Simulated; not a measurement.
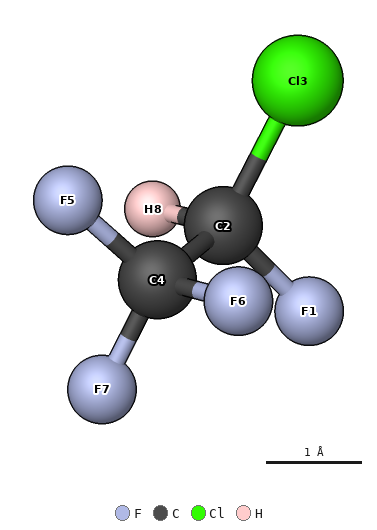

Figure 1. The structure (ball-and-stick view, seen at a tilt; atoms are numbered from 1 in the order of the input). Bond lengths as drawn: C–C 1.53 Å, C–Cl 1.75 Å, C–F 1.32 to 1.35 Å and C–H 1.09 Å.

Run report: C2HClF4, single-point calculation

The run: single-point calculation of C2HClF4 (1,1,1,2-tetrafluorochloroethane), SMILES FC(Cl)C(F)(F)F. Method and program: CCSDT/STO-3G, RHF.

The geometry comes from this level: PBE0-D4/def2-TZVP.

**The input**
```yaml
crystal:
  periodic: [false, false, false]
  atoms:
    - {symbol: F, position_ang: [-1.009760, -0.997300, 1.034070]}
    - {symbol: C, position_ang: [-0.026700, -0.752310, 0.143750]}
    - {symbol: Cl, position_ang: [1.532940, -1.198140, 0.813200]}
    - {symbol: C, position_ang: [-0.058240, 0.737850, -0.214790]}
    - {symbol: F, position_ang: [0.860470, 1.007860, -1.137810]}
    - {symbol: F, position_ang: [0.152480, 1.509050, 0.841250]}
    - {symbol: F, position_ang: [-1.256040, 1.034230, -0.720280]}
    - {symbol: H, position_ang: [-0.195140, -1.341240, -0.759390]}
basis:
  gaussian:
    orbitals: STO-3G
correlation:
  method: ccsdt
  frozen_orbitals: {C: 1, Cl: 5, F: 1, H: 0}
scf:
  omitted_lower_state_checks: [cluster_reference, increment]
```

Run on 1 thread of Arm Neoverse V1, 24 GiB of memory available, shared host.

Launch command:
```bash
dft run molecule.yaml --threads 1 --pin off --max-ram 3480MiB --events-out events.jsonl --progress --plain --runs-dir runs
```

**The program's output**
```
Functional definition: HF
  name "HF"
  exchange = exact_x
  correlation = 0
these checks for a lower state are left out or cut short: cluster_reference, increment
851 factors; integrals over basis functions are off by at most 4.9e-8 eV
mean field evaluation 1: about -25083.2219 eV, gradient 5.0e1 eV
mean field evaluation 2: about -25083.5482 eV, gradient 5.0e1 eV
mean field evaluation 4: about -25092.0521 eV, gradient 2.8e0 eV
mean field evaluation 8: about -25092.0947 eV, gradient 6.4e-5 eV
mean field -25092.09470874 eV, -922.1174725137 hartree, gradient 2.5e-6 eV, S^2 0.000000; 0 other end points of the search recorded, 0 dependent functions left out
11 core orbitals not correlated: weight in the atoms' cores, before any rotation towards them, 1.000 or more for the frozen orbitals, at most 0.000 for the correlated occupied ones
reference -25092.09470874 eV, -922.1174725137 hartree; 22, 22 occupied and 7, 7 virtual orbitals, 851 factors
second order -4.55268897 eV of doubles, -0.00000000 eV of singles
cycle   1  -5.26466679 eV  change   -7.1e-1 eV  update   9.1e-2
cycle   2  -5.71071557 eV  change   -4.5e-1 eV  update   3.7e-2
cycle   3  -5.87857500 eV  change   -1.7e-1 eV  update   2.0e-2
cycle   4  -5.89765721 eV  change   -1.9e-2 eV  update   4.8e-3
cycle   5  -5.89959381 eV  change   -1.9e-3 eV  update   2.4e-3
cycle   6  -5.89913009 eV  change    4.6e-4 eV  update   7.7e-4
cycle   7  -5.89897576 eV  change    1.5e-4 eV  update   3.0e-4
cycle   8  -5.89890928 eV  change    6.6e-5 eV  update   1.1e-4
cycle   9  -5.89890359 eV  change    5.7e-6 eV  update   4.7e-5
cycle  10  -5.89891542 eV  change   -1.2e-5 eV  update   1.7e-5
cycle  11  -5.89891164 eV  change    3.8e-6 eV  update   6.8e-6
cycle  12  -5.89891099 eV  change    6.5e-7 eV  update   2.8e-6
Total energy: -25097.99361973 eV, -922.3342534942 hartree
Checks for a lower state left out: cluster_reference, increment
```

**Results in brief**

| quantity | value |
| --- | --- |
| outcome | converged |
| total energy | −922.334253 hartree |
| SCF energy | −922.117473 hartree |
| MP2 energy | −922.284781 hartree |
| correlation energy | −0.216781 hartree |
| basis functions | 40 |
| T1 diagnostic | 0.008 |
| SCF solution under orbital rotations | stable |
| wall time | 5.4 s |
| peak memory | 0.15 GiB |
